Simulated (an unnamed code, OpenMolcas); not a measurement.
A small benchmark: dipole moment

10 molecules with two or more fluorines; the dipole moment in D, computed less measured. Shapes, held fixed at every level: PBE0-D4/def2-TZVP. No vibrational averaging. Dipoles are compared by magnitude; molecules under 1 D, whose direction can flip, are left out. Programs: unnamed code, OpenMolcas 26.06. Measured values: NIST CCCBDB.

Levels: A = PBE-D4/def2-TZVPP; B = r2SCAN-D4/def2-TZVPP; C = B3LYP/6-31G* (Cartesian functions).

```
                      molecule  measured      A      B      C
       SF2 (sulfur difluoride)      1.05  -0.15  -0.12  +0.09
            CH2F2 (SMILES FCF)      1.97  -0.25  -0.17  -0.28
 CHBrF2 (bromodifluoromethane)      1.50  -0.22  -0.14  -0.11
       CHF3 (trifluoromethane)      1.65  -0.22  -0.15  -0.26
     SO2F2 (sulfuryl fluoride)      1.12  -0.01  +0.02  +0.06
 C2F3N (cyanotrifluoromethane)      1.33  +0.15  +0.16  +0.15
  C2H2F2 (vinylidene fluoride)      1.38  -0.39  -0.34  -0.43
       C2HF3 (SMILES FC=C(F)F)      1.40  -0.31  -0.26  -0.29
C2H3F3 (1,1,1-trifluoroethane)      2.32  -0.18  -0.09  -0.31
   C2H4F2 (1,1-difluoroethane)      2.27  -0.22  -0.13  -0.34
```

(1) Which level does best on this set, which worst, and which err to one side?

Results:

(1) 
```json
{"level": "PBE-D4/def2-TZVPP", "kind": "GGA", "mean error": "-0.180", "mean absolute error": "0.210", "worst case": "C2H2F2"}
{"level": "r2SCAN-D4/def2-TZVPP", "kind": "meta-GGA", "mean error": "-0.122", "mean absolute error": "0.158", "worst case": "C2H2F2"}
{"level": "B3LYP/6-31G* (Cartesian functions)", "kind": "global hybrid", "mean error": "-0.172", "mean absolute error": "0.232", "worst case": "C2H2F2"}
```

On this set r2SCAN-D4/def2-TZVPP has the smallest mean absolute error and B3LYP/6-31G* (Cartesian functions) the largest. PBE-D4/def2-TZVPP is too low in 9 of 10; r2SCAN-D4/def2-TZVPP is too low in 8 of 10; B3LYP/6-31G* (Cartesian functions) is too low in 7 of 10. The tabulated values of C2F3N, C2HF3 are in doubt (older tables, estimates, or at odds with other calculations) and kept here. Over the 8 molecules whose values aren't doubted the mean absolute errors are A 0.205; B 0.145; C 0.235. The largest two are near a tie. Relativity is left out for Br. The set is small.

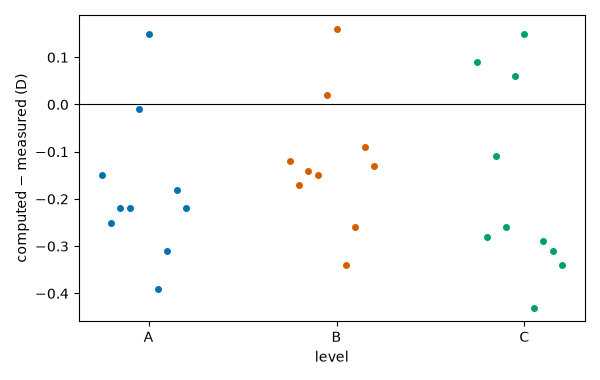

Errors of each level, one point a molecule.

Wall times: PBE-D4/def2-TZVPP single point in the unnamed code (10 runs, 3 to 8 atoms), 0.5 to 2.6 s each on 2 to 4 threads; r2SCAN-D4/def2-TZVPP single point in the unnamed code (10 runs, 3 to 8 atoms), 0.85 to 4.2 s each on 2 to 4 threads; PBE0-D4/def2-TZVP vibrational analysis in the unnamed code (10 runs, 3 to 8 atoms), 2.9 to 87 s each on 2 to 4 threads. They ran on various AMD EPYC, Arm Neoverse and Intel Xeon processors (where recorded). Some hosts were shared, so the times are rough. The unnamed code was a development build.
